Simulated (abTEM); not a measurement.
# How HfPbO₃ diffracts electrons along [110]

HfPbO₃, cubic, space group Pm3̄m (No. 221); a = 4.170 Å. A parallel beam of 200 keV electrons enters along [110]; the intensities behind ever thicker crystals come from a multislice simulation (abTEM), averaged over 3 snapshots of vibrating atoms. Each diffracted beam stands for itself alone; its equivalents by symmetry are as strong.

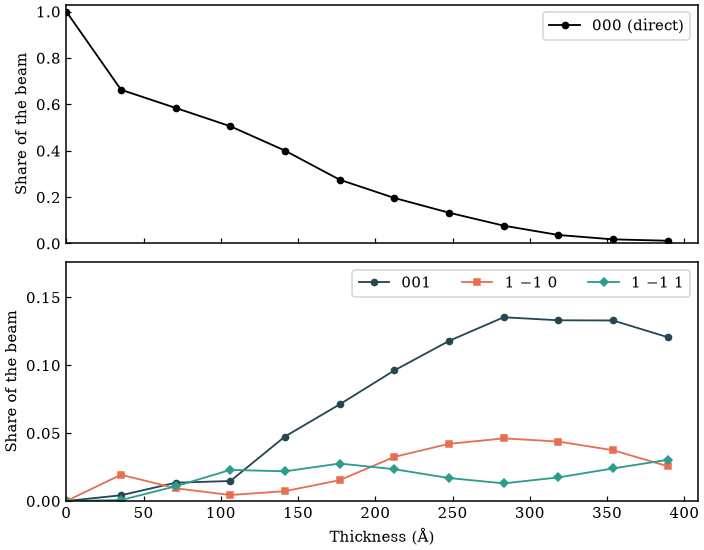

The direct beam weakens to 1 % at 389 Å without turning back within this range. The strongest diffracted beam, 001, reaches 13.5 % at 283 Å. The potential includes the change by bonding. With free atoms instead, the largest difference among the thicknesses shown is on 000 at 389 Å: 9.6 instead of 1.2 %. The points lie 35 Å apart, so quicker swings would not show.

Measured cost: 22 s on 1 thread of Arm Neoverse V2, shared host (abTEM, diffraction pattern, HfPbO3).
